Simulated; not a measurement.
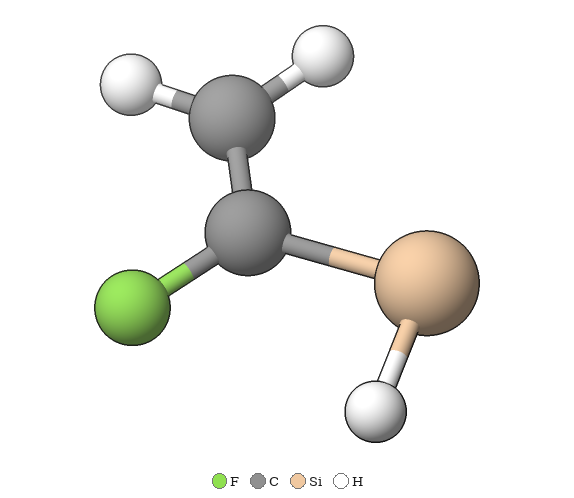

The picture shows a molecular structure as a ball-and-stick model.

The computed structure is the end point of a PBE0-D4/def2-TZVP optimisation. No frequency run is at hand to confirm it as a minimum.

> Which formula does it have?

C2H3FSi, 7 atoms: 2 carbon, 3 hydrogen, 1 fluorine and 1 silicon.

> How many bonds of each kind are drawn?

2 C–H, 1 C–F, 1 Si–H, 1 C–Si, 1 C–C. Sticks follow a distance rule.

More results for the same structure follow; atom numbers are the same in all pictures, views and colours differ.

Geometry

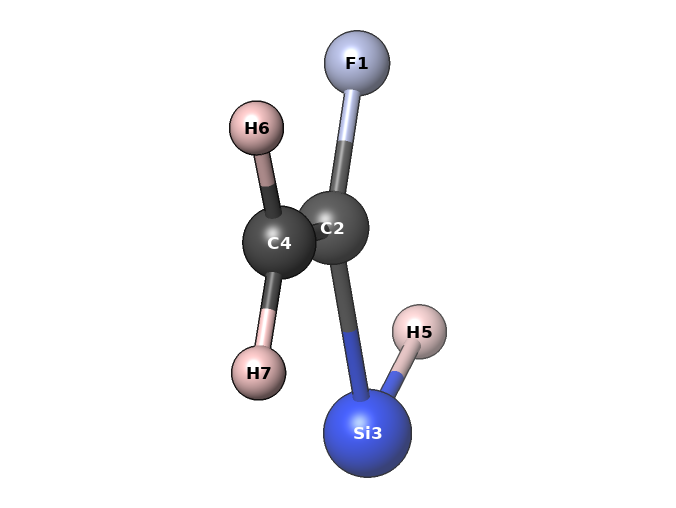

C2 lies behind C4. The molecule seen a little off the C4–C2 bond, C4 in front. Distant atoms are faded towards the background colour. No frequency run is at hand to confirm it as a minimum.

> What is the torsion angle H6–C4–C2–Si3? The sign is positive where the front bond must turn clockwise to cover the back bond.

180°, antiperiplanar (anti).

Charges

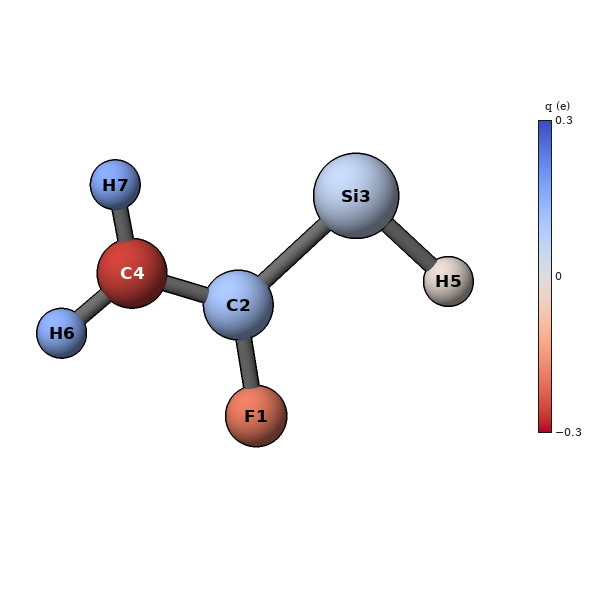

Atoms are coloured by their Mulliken charges. No frequency run is at hand to confirm it as a minimum. Properties computed with RKS PBE0-D4/def2-TZVP.

Give the Mulliken charges atom by atom.

```
atom  value (e)
  F1      −0.19
  C2       0.10
 Si3       0.05
  C4      −0.26
  H5      −0.02
  H6       0.15
  H7       0.16
```

Dipole moment

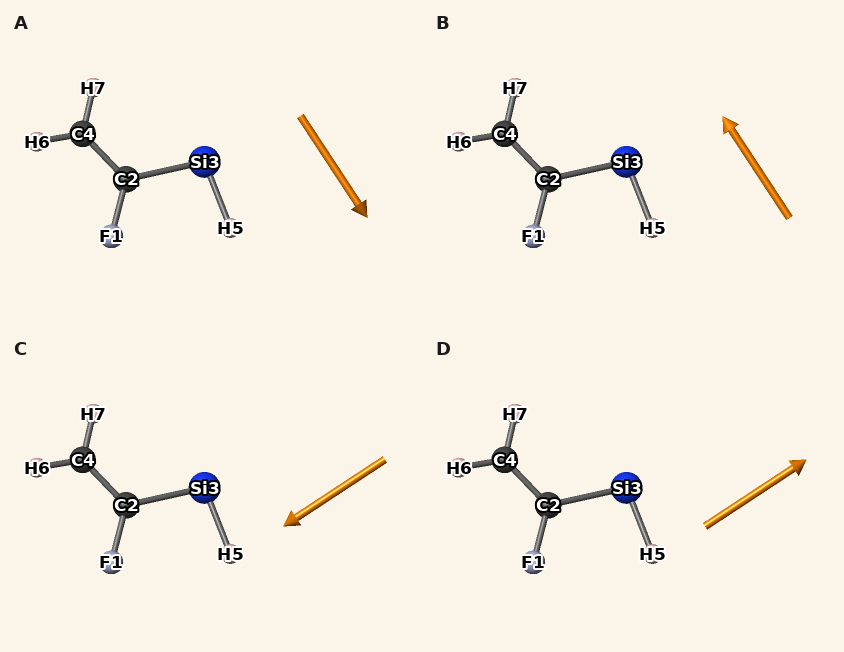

The same molecule four times, each with an arrow. No frequency run is at hand to confirm it as a minimum. Properties computed with RKS PBE0-D4/def2-TZVP.

> Which arrow points along the dipole moment, from the negative to the positive end?

B. The dipole moment is 1.31 D; it points from the side of H5 to the side of H7 (the outermost atoms at the two ends).

Electronic properties

No frequency run is at hand to confirm it as a minimum. Properties computed with RKS PBE0-D4/def2-TZVPP.

> Estimate the LUMO energy (Kohn–Sham orbital).

−3.04 eV.

> What is the HOMO energy (Kohn–Sham orbital)?

−6.82 eV.

> What is the dispersion correction?

−10.9 kJ/mol.

Mulliken values depend strongly on the basis set and can even reverse the polarity of a bond.

Wall time of the runs with 7 atoms in the input: PBE0-D4/def2-TZVPP, 2.4 s; PBE0-D4/def2-TZVP, 23 s. They ran on 2 threads of Arm Neoverse V2. Launch command: `dft run in.yaml --threads 2 --pin off --events-out ev --progress --plain --max-ram 4352MiB`. Each time covers all that its run computed. The hosts were shared with other jobs. The program was a development build.
